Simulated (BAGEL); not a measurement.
# C2H7NSi (SMILES C=NC[SiH3]) at HF/STO-3G (density fitting with cc-pvqz-jkfit)

Aim: the energy change on altering one bond length of C2H7NSi at HF/STO-3G (density fitting with cc-pvqz-jkfit), from 2 runs. 

Program for the calculation: BAGEL 1.2.2.

2 further runs of the same task are left out: 2 set aside as unsound or not needed.

## (1) Starting point

C2H7NSi has 11 atoms, charge 0, and is taken as a singlet. SMILES: `C=NC[SiH3]`. Geometry: relaxed at PBE0-D4/def2-TZVP. This is one conformer, not always the lowest.

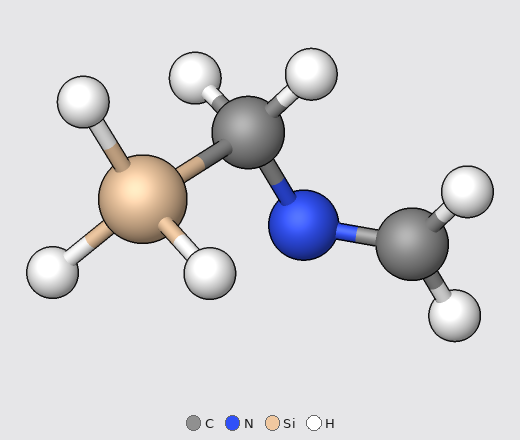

Viewed from a chosen angle; carbon grey, nitrogen blue, silicon light orange, hydrogen white.

## (2) A single-point energy at HF/STO-3G (density fitting with cc-pvqz-jkfit)

The input, input.json:

```json
{ "bagel" : [

{
  "title" : "molecule",
  "basis" : "sto-3g",
  "df_basis" : "cc-pvqz-jkfit",
  "angstrom" : true,
  "geometry" : [
    { "atom" : "C", "xyz" : [   -0.639400,    1.869300,    0.363900 ] },
    { "atom" : "N", "xyz" : [   -0.998600,    0.713100,    0.018000 ] },
    { "atom" : "C", "xyz" : [   -0.299000,   -0.417000,    0.562600 ] },
    { "atom" : "Si", "xyz" : [    0.706300,   -1.257400,   -0.802700 ] },
    { "atom" : "H", "xyz" : [   -1.145900,    2.733500,   -0.063200 ] },
    { "atom" : "H", "xyz" : [    0.166900,    2.059000,    1.086600 ] },
    { "atom" : "H", "xyz" : [   -1.029900,   -1.151400,    0.917900 ] },
    { "atom" : "H", "xyz" : [    0.365200,   -0.161700,    1.404500 ] },
    { "atom" : "H", "xyz" : [    1.729600,   -0.311300,   -1.319900 ] },
    { "atom" : "H", "xyz" : [   -0.179800,   -1.683000,   -1.914500 ] },
    { "atom" : "H", "xyz" : [    1.389900,   -2.450100,   -0.232400 ] }
  ]
},
{
  "title" : "hf"
},
{
  "title" : "print",
  "file" : "orbitals.molden",
  "orbitals" : true
}

]}
```

On the command line:

```
BAGEL_NUM_THREADS=1 BAGEL input.json > input.out
```

Output:

```text
* using 1 threads per process

  ===============================================================
  ===============================================================

  *** Geometry ***

  { "atom" : "C", "xyz" : [     -1.208291,      3.532465,      0.687671 ] },
  { "atom" : "N", "xyz" : [     -1.887081,      1.347564,      0.034015 ] },
  { "atom" : "C", "xyz" : [     -0.565028,     -0.788016,      1.063160 ] },
  { "atom" : "Si", "xyz" : [      1.334714,     -2.376142,     -1.516883 ] },
  { "atom" : "H", "xyz" : [     -2.165437,      5.165566,     -0.119431 ] },
  { "atom" : "H", "xyz" : [      0.315395,      3.890946,      2.053376 ] },
  { "atom" : "H", "xyz" : [     -1.946229,     -2.175831,      1.734580 ] },
  { "atom" : "H", "xyz" : [      0.690128,     -0.305569,      2.654120 ] },
  { "atom" : "H", "xyz" : [      3.268470,     -0.588272,     -2.494250 ] },
  { "atom" : "H", "xyz" : [     -0.339773,     -3.180409,     -3.617881 ] },
  { "atom" : "H", "xyz" : [      2.626530,     -4.630018,     -0.439172 ] },

  Number of auxiliary basis functions:      823

  Since a DF basis is specified, we compute 2- and 3-index integrals:
    o Being stored without compression. Storage requirement is 0.006 GB

  Number of basis functions:       31
  Number of electrons      :       40

    * METHOD: MOLECULE                             0.83

  *** RHF ***

  === Nuclear Repulsion ===
   156.4613242673

      * DIIS with orbital gradients will be used.

  === RHF iteration (sto-3g) ===
      0       -418.12775247          0.01332492           0.06
      1       -418.17253382          0.00629441           0.05
      2       -418.18269016          0.00138061           0.05
      3       -418.18358447          0.00037265           0.05
      4       -418.18366763          0.00014875           0.05
      5       -418.18368465          0.00002288           0.05
      6       -418.18368501          0.00000310           0.05
      7       -418.18368502          0.00000079           0.05
      8       -418.18368502          0.00000032           0.05
      9       -418.18368502          0.00000009           0.05
     10       -418.18368502          0.00000003           0.05
     11       -418.18368502          0.00000001           0.05
     12       -418.18368502          0.00000001           0.06
    * SCF iteration converged.

    * Permanent dipole moment:
           (   -0.474924,     0.079064,    -0.310277) a.u.

    * METHOD: HF                                   0.82

    * METHOD: PRINT                                0.00

  ===============================================================
```

It took 1.9 s on 1 thread of Intel Xeon Platinum 8259CL at 2.50GHz (Skylake/Cascade Lake), shared host; peak memory 0.083 GiB.

## (3) The distorted shape, same level

The input, hf.json:

```json
{ "bagel": [

{
  "title": "molecule",
  "basis": "sto-3g",
  "df_basis": "cc-pvqz-jkfit",
  "angstrom": "true",
  "geometry": [
    { "atom": "C", "xyz": [   -0.506460,    1.933152,    0.530701 ] },
    { "atom": "N", "xyz": [   -0.865660,    0.776952,    0.184801 ] },
    { "atom": "C", "xyz": [   -0.166060,   -0.353148,    0.729401 ] },
    { "atom": "Si", "xyz": [    0.839240,   -1.193548,   -0.635899 ] },
    { "atom": "H", "xyz": [   -1.012960,    2.797352,    0.103601 ] },
    { "atom": "H", "xyz": [    0.299840,    2.122852,    1.253401 ] },
    { "atom": "H", "xyz": [   -0.896960,   -1.087548,    1.084701 ] },
    { "atom": "H", "xyz": [    0.498140,   -0.097848,    1.571301 ] },
    { "atom": "H", "xyz": [    1.862540,   -0.247448,   -1.153099 ] },
    { "atom": "H", "xyz": [   -0.179800,   -1.683000,   -1.914500 ] },
    { "atom": "H", "xyz": [    1.522840,   -2.386248,   -0.065599 ] }
  ]
},
{ "title": "hf" },
{ "title": "print", "file": "orbitals.molden", "orbitals": "true" }

]}
```

On the command line:

```
BAGEL_NUM_THREADS=1 BAGEL hf.json > hf.out
```

Output:

```text
* using 1 threads per process

  ===============================================================
  ===============================================================

  *** Geometry ***

  { "atom" : "C", "xyz" : [     -0.957071,      3.653128,      1.002880 ] },
  { "atom" : "N", "xyz" : [     -1.635860,      1.468226,      0.349223 ] },
  { "atom" : "C", "xyz" : [     -0.313808,     -0.667353,      1.378368 ] },
  { "atom" : "Si", "xyz" : [      1.585934,     -2.255479,     -1.201675 ] },
  { "atom" : "H", "xyz" : [     -1.914217,      5.286229,      0.195778 ] },
  { "atom" : "H", "xyz" : [      0.566615,      4.011609,      2.368585 ] },
  { "atom" : "H", "xyz" : [     -1.695009,     -2.055168,      2.049788 ] },
  { "atom" : "H", "xyz" : [      0.941348,     -0.184906,      2.969329 ] },
  { "atom" : "H", "xyz" : [      3.519690,     -0.467609,     -2.179041 ] },
  { "atom" : "H", "xyz" : [     -0.339773,     -3.180409,     -3.617881 ] },
  { "atom" : "H", "xyz" : [      2.877751,     -4.509355,     -0.123964 ] },

  Number of auxiliary basis functions:      823

  Since a DF basis is specified, we compute 2- and 3-index integrals:
    o Being stored without compression. Storage requirement is 0.006 GB

  Number of basis functions:       31
  Number of electrons      :       40

    * METHOD: MOLECULE                             0.85

  *** RHF ***

  === Nuclear Repulsion ===
   155.6259711897

      * DIIS with orbital gradients will be used.

  === RHF iteration (sto-3g) ===
      0       -418.09294085          0.01371844           0.05
      1       -418.14181665          0.00633180           0.05
      2       -418.15210242          0.00142789           0.05
      3       -418.15303132          0.00039335           0.05
      4       -418.15312411          0.00015260           0.05
      5       -418.15314192          0.00002743           0.05
      6       -418.15314243          0.00000361           0.05
      7       -418.15314244          0.00000095           0.05
      8       -418.15314244          0.00000028           0.05
      9       -418.15314244          0.00000010           0.05
     10       -418.15314244          0.00000004           0.05
     11       -418.15314244          0.00000001           0.05
     12       -418.15314244          0.00000001           0.05
    * SCF iteration converged.

    * Permanent dipole moment:
           (   -0.508059,     0.057410,    -0.358816) a.u.

    * METHOD: HF                                   0.76

    * METHOD: PRINT                                0.00

  ===============================================================
```

Run time: 1.9 s. Hardware: 1 thread of Intel Xeon Platinum 8259CL at 2.50GHz (Skylake/Cascade Lake), shared host; peak memory 0.082 GiB.

## (4) What came out

At HF/STO-3G (density fitting with cc-pvqz-jkfit):

| quantity | value |
| --- | --- |
| first shape: total energy | -418.18369 Eh |
| first shape: dipole moment | 1.46 D |
| first shape: HOMO energy | -8.91 eV |
| first shape: LUMO energy | 8.30 eV |
| first shape: HOMO–LUMO gap | 17.22 eV |
| distorted shape: total energy | -418.15314 Eh |
| distorted shape: dipole moment | 1.59 D |
| distorted shape: HOMO energy | -8.91 eV |
| distorted shape: LUMO energy | 8.29 eV |
| distorted shape: HOMO–LUMO gap | 17.20 eV |
| energy change with the Si4–H10 bond stretched from 1.484 to 1.707 Å | 0.831 eV |

In words: With the Si4–H10 bond stretched from 1.484 to 1.707 Å the energy rises by 0.83 eV (19.2 kcal/mol). The first shape isn't relaxed at this level, so the change isn't measured from a minimum. The minimal basis adds a large error of its own.
